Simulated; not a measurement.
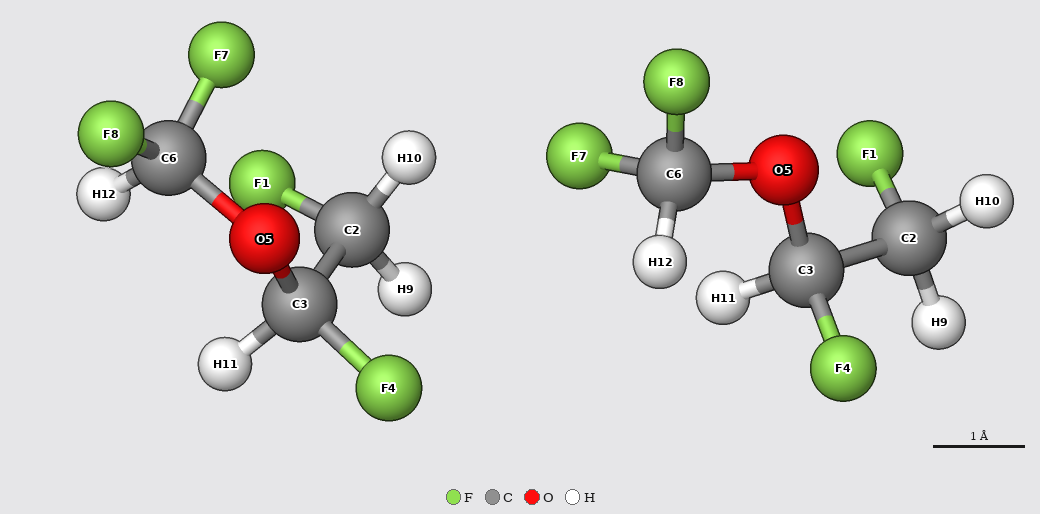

Two geometries of C3H4F4O (coarse preliminary run), drawn at one scale. One is the start of a relaxation, the other its converged end. A ball-and-stick model, seen from a free direction.

Level of theory: RKS PBE-D4/def2-SVP. Set-up: force threshold 0.03 eV/Å; at most 200 steps.

**Which geometry has the lower energy?**

The right one is the relaxed one. The start comes from a force field. F7 moves most after the best rigid fit: 2.10 Å. Largest moves by element: F 2.10 Å, H 1.81 Å, O 1.00 Å, C 0.50 Å. Some distances before and after: F1–C2 1.296 → 1.376 Å, C3–F4 1.438 → 1.388 Å, C2–H10 1.075 → 1.113 Å, C6–F8 1.379 → 1.342 Å. Bond angles that change, for instance: C2–C3–O5 115.9° → 108.6°, F4–C3–O5 102.6° → 109.9°, C3–O5–C6 109.6° → 115.2°. Among other motions, groups turn about C3–O5 by about 100°. After 32 accepted moves (34 points after the start) the energy has fallen by 0.630 eV. Largest force component: 3.5 eV/Å at the start, 0.027 eV/Å at the end. The line search rejected the trial steps at points 10, 11 of the run, counted from 0. The forces were under the threshold at step 12 (counted from 0), but the run went on from there.

Cost: the run behind this (12 atoms in its input) took 66 s on 4 threads of Arm Neoverse V1. Command: `dft run in.yaml --threads 4 --pin off --events-out ev --progress --plain --max-ram 11315MiB`. The host was shared, so the time is rough. The program was a development build.
